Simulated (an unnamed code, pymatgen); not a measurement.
# Powder pattern of CaCr2

Space group P6_3/mmc (no. 194), a = 4.3486 Å, c = 5.9953 Å.

```
site  atom    x    y       z
  4f    Cr  2/3  1/3  0.0419
  2b    Ca    0    0     1/4
```

The structure is made up (other elements in a known structure type) and was relaxed with DFT (PBEsol) in that symmetry; it need not be stable.

Q: Which lines appear with neutrons of λ = 1.594 Å between 5° and 80°, and how strong are they (lines of intensity 2 or more; isotropic B of 0.36 Å² (Cr) and 0.44 Å² (Ca))?

| 2θ (°) | d (Å) | I | hkl |
| --- | --- | --- | --- |
| 24.436 | 3.7660 | 2.3 | 100 |
| 28.945 | 3.1890 | 7.9 | 101 |
| 39.732 | 2.3454 | 99.3 | 102 |
| 43.006 | 2.1743 | 100.0 | 110 |
| 52.673 | 1.7965 | 2.6 | 201 |
| 53.678 | 1.7653 | 18.9 | 103 |
| 53.850 | 1.7601 | 2.5 | 112 |
| 59.979 | 1.5945 | 47.7 | 202 |
| 64.248 | 1.4988 | 8.0 | 004 |
| 69.824 | 1.3926 | 5.0 | 104 |
| 70.267 | 1.3849 | 3.3 | 211 |
| 71.119 | 1.3705 | 12.0 | 203 |
| 76.609 | 1.2858 | 65.6 | 212 |
| 78.824 | 1.2553 | 37.0 | 300 |

The strongest lines are 110 at 43.01°, 102 at 39.73° and 212 at 76.61°. These are simulated lines (pymatgen; kinematic powder neutron diffraction, constant wavelength, bound coherent scattering lengths of natural elements, Lorentz factor 1/(sin² θ cos θ), nuclear scattering alone).

Intensity goes as |F|² × multiplicity × Lorentz factor, with F = Σ b exp(−B s²) × Σ exp 2πi(hx + ky + lz) over the elements, s = sin θ/λ (b in fm):

| hkl | s (Å⁻¹) | Cr: b·T × phase sum | Ca: b·T × phase sum | abs F | m | L | I |
| --- | --- | --- | --- | --- | --- | --- | --- |
| 110 | 0.230 | 3.57 × (4.00) | 4.59 × (2.00) | 23.4 | 6 | 8.0 | 100.0 |
| 112 | 0.284 | 3.53 × (3.46) | 4.54 × (-2.00) | 3.1 | 12 | 5.5 | 2.5 |
| 203 | 0.365 | 3.46 × (-2.46) | 4.43 × (0.00) | 8.5 | 12 | 3.6 | 12.0 |

For 110, |F| is 100 % of what all atoms in phase would give; for 112 it is 14 %.

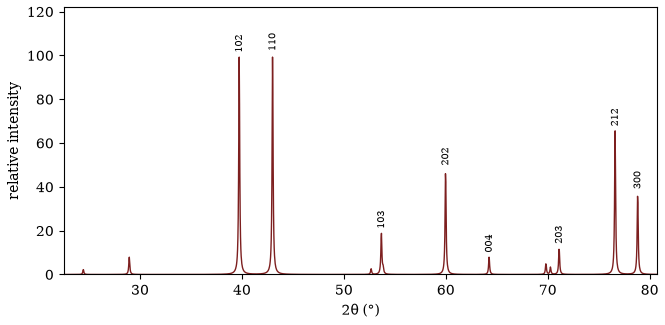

The lines, drawn with a common width; the strongest carry their indices.

Wall times of the underlying runs (CaCr2), all on 4 threads of Arm Neoverse V2, shared host:

| program | run | level | atoms | k-mesh | cutoff | wall time |
| --- | --- | --- | --- | --- | --- | --- |
| pymatgen | neutron powder pattern | – | – | – | – | 1.2 s |
| unnamed code | cell relaxation | PBEsol, spin-polarised | 6 | 7×7×4 | 420 eV | 38 s |

[Logs are printed without paths, hosts, clocks, repeated set-up lines and the standing remarks that a program may print on its own settings, such as how far it seeks lower states.]

[A formula made up here can match a known compound.]
